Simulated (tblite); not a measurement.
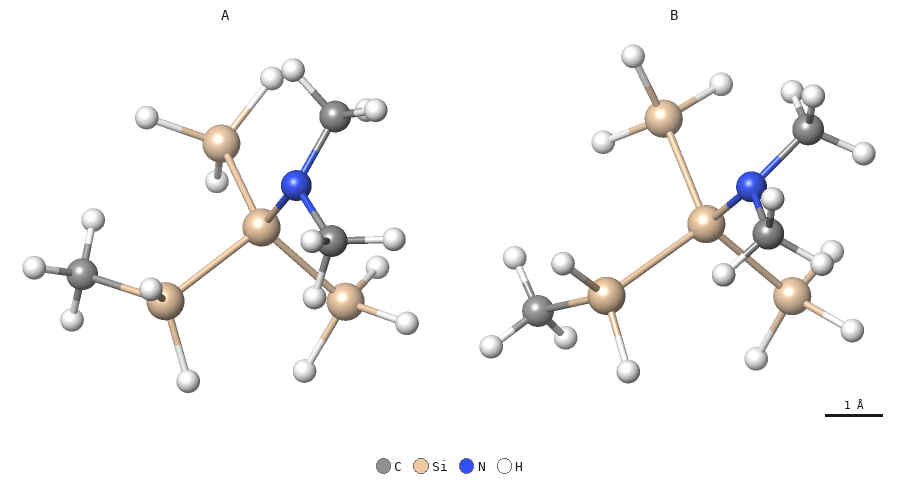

Two geometries of C3H17NSi4, drawn at one scale. One is the start of a relaxation, the other its converged end. A ball-and-stick model, seen at a tilt.

Method: tblite, GFN2-xTB geometry optimisation, gas phase. 

Question: Which one is relaxed?

Answer: Structure B is the relaxed one. The largest move after the best rigid fit is that of an H atom, 1.54 Å. By element the largest moves are H 1.54 Å, C 0.69 Å, Si 0.54 Å, N 0.16 Å. Near-neighbour distances that change, for instance: Si–Si 2.232 → 2.363 Å, Si–Si 2.225 → 2.343 Å, C–Si 1.856 → 1.898 Å, N–Si 1.787 → 1.751 Å. Bond angles that change, for instance: Si–N–C 110.5° → 120.7°, Si–Si–H 108.9° → 117.5°, Si–Si–N 113.4° → 104.8°. Among other motions, groups turn about C–Si by about 50°, C–N by about 45°, Si–Si by about 40°. Over 225 geometry steps the energy falls by 111.7 kJ/mol.
